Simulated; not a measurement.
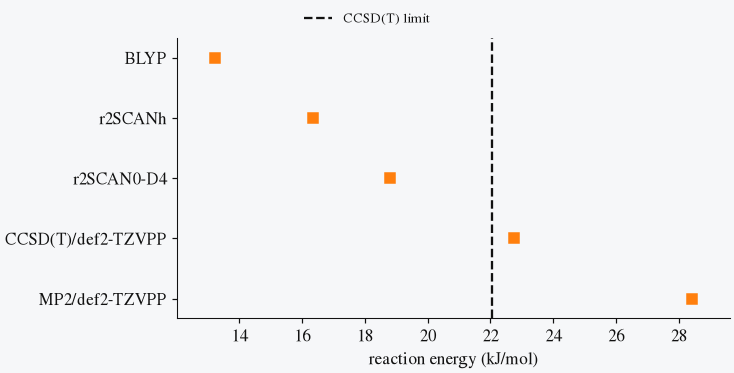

Electronic reaction energy of CH₈B₂Si (BBC[SiH3]) → CH₈B₂Si (BB[SiH2]C) (SMILES in brackets) at several levels (functionals in def2-TZVPP unless a basis is named), isolated molecules at PBE0-D4 triple-zeta geometries, minima by their frequencies, no zero-point or thermal terms. The line is frozen-core CCSD(T) at the basis limit (MP2 extrapolated from triple and quadruple zeta, plus CCSD(T) less MP2 in a smaller set). No dispersion term is added to BLYP and r2SCANh. The distance of CCSD(T)/def2-TZVPP and MP2/def2-TZVPP to the limit includes basis error.

> What do zero-point energy and temperature add?

Zero-point change 2.9 kJ/mol; at 298.15 K and 1 bar the CCSD(T) limit plus thermal terms gives an enthalpy of reaction of 26.2 and a free energy of 22.7 kJ/mol (harmonic PBE0-D4 modes, ideal gas).

> What range do the values span, the line included?

From 13.2 kJ/mol (BLYP) to 28.4 kJ/mol (MP2/def2-TZVPP).

Note: one conformer of each flexible molecule.
